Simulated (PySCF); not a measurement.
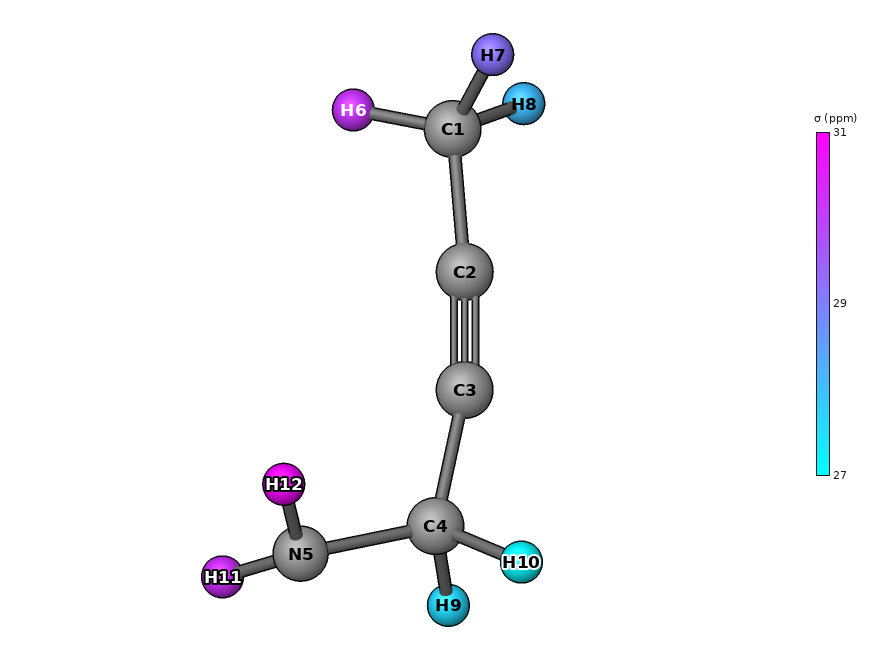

Atoms are coloured by their isotropic NMR shieldings (H only, the others grey). Geometry: a frame of a GFN2-xTB molecular-dynamics simulation, not a minimum. Properties computed with GIAO PBE0/pcSseg-1 NMR shielding, non-relativistic, gas phase (PySCF 2.14.0).

Give the isotropic NMR shieldings of the H atoms atom by atom.

| atom | σ (ppm) |
| --- | --- |
| H6 | 30.17 |
| H7 | 29.17 |
| H8 | 28.02 |
| H9 | 27.57 |
| H10 | 27.15 |
| H11 | 30.26 |
| H12 | 30.85 |

The PBE0/pcSseg-1 NMR shielding run behind this (12 atoms in its input) took 15 s of wall time on one thread (processor not recorded).
